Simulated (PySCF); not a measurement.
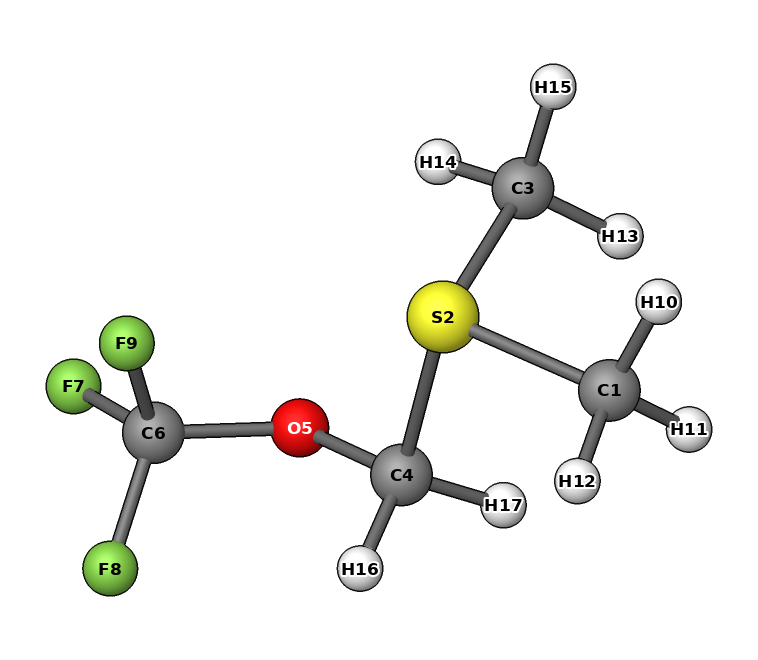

The questions are on isotropic NMR shieldings of the H atoms. State: charge +1, singlet. The computed structure is the end point of a GFN2-xTB optimisation. No frequency run is at hand to confirm it as a minimum. Properties computed with GIAO PBE0/pcSseg-1 NMR shielding, non-relativistic, gas phase (PySCF 2.14.0).

### Which H atom is the most shielded (lowest chemical shift)?

H11 (29.36 ppm).

### Which H atom is the least shielded (highest chemical shift)?

H16 (25.86 ppm).

### How wide is the range of H shifts?

3.50 ppm.

List the isotropic NMR shieldings of the H atoms.

```json
{"atom": "H10", "σ (ppm)": "28.49"}
{"atom": "H11", "σ (ppm)": "29.36"}
{"atom": "H12", "σ (ppm)": "28.70"}
{"atom": "H13", "σ (ppm)": "29.27"}
{"atom": "H14", "σ (ppm)": "28.10"}
{"atom": "H15", "σ (ppm)": "28.37"}
{"atom": "H16", "σ (ppm)": "25.86"}
{"atom": "H17", "σ (ppm)": "26.69"}
```

The PBE0/pcSseg-1 NMR shielding run behind this (17 atoms in its input) took 34 s of wall time on one thread of Arm Neoverse V1, with a peak memory of 0.88 GiB. The host was shared with other jobs.
